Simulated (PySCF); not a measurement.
# Spin–spin coupling calculation, with input and output: C₃H₁₁NSi₂ (charge +2)

System: C₃H₁₁NSi₂, charge +2.
Method: PBE0/aug-cc-pVDZ indirect spin-spin coupling, non-relativistic, gas phase (PySCF 2.14.0).

The run did not end well. The geometry comes from this level: GFN2-xTB.

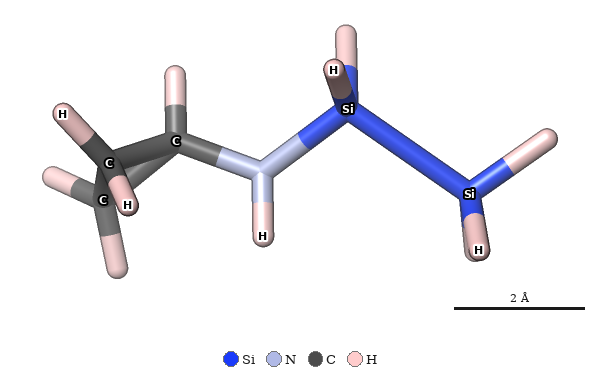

The structure (stick view, seen at a tilt). Bond lengths as drawn: C–C 1.49 to 1.51 Å, C–H 1.08 Å, C–N 1.42 Å, H–N 1.01 Å, H–Si 1.46 to 1.48 Å, N–Si 1.72 Å and Si–Si 2.30 Å.

### Input
```
{"job": {"kind": "j", "xc": "PBE0", "basis": "aug-cc-pVDZ", "scf": {"max_cycle": 5}}, "charge": 2, "multiplicity": 1}
Si     3.197211     0.011314    -0.439777
Si     1.363571    -0.130143     0.937854
N     -0.009344     0.289556    -0.015719
C     -1.325810     0.337735     0.519338
C     -2.498649     0.615005    -0.365262
C     -2.324969    -0.750907     0.243467
H      3.371720    -1.170502    -1.293119
H      3.203374     1.154077    -1.358154
H      4.420180     0.114340     0.358663
H      1.334889     0.829820     2.051817
H      1.233844    -1.455921     1.581417
H     -0.016780     0.045171    -0.994787
H     -1.325375     0.767175     1.512815
H     -3.290692     1.248358     0.003766
H     -2.321116     0.718794    -1.425850
H     -2.022820    -1.556548    -0.409329
H     -2.996232    -1.055293     1.031335
```

The first line tells a small driver script what to run in PySCF; the rest is the geometry in Å.

Machine: 1 CPU thread, shared host.

Command:
```bash
OMP_NUM_THREADS=1 python <driver script> task.json out
```

### Output
```
final grid: 127560 points
cycle   1  E = -753.2055912486  dE =  1.546e+00  |g| = 6.065e-01  |ddm| = 1.038e+01
cycle   2  E = -752.0012616458  dE =  1.204e+00  |g| = 1.743e+00  |ddm| = 5.414e+00
cycle   3  E = -753.2931351634  dE = -1.292e+00  |g| = 3.368e-01  |ddm| = 5.032e+00
cycle   4  E = -753.3091647499  dE = -1.603e-02  |g| = 3.225e-01  |ddm| = 2.195e+00
cycle   5  E = -753.3461189935  dE = -3.695e-02  |g| = 6.236e-02  |ddm| = 1.038e+00
SCF not converged, last energy = -753.3461189935
```

### Outcome

- outcome: not converged
- total energy: −753.346119 hartree
- HOMO: −17.22 eV
- LUMO: −16.75 eV
- wall time: 12 s
- peak memory: 0.87 GiB

### Diagnosis

Some settings of this run were drawn to be unusual or wrong. The run did not converge. At least one of its steps failed, so the values that rest on that step are not results.

Hardware: one thread of Arm Neoverse V1. The machine was shared with other jobs.
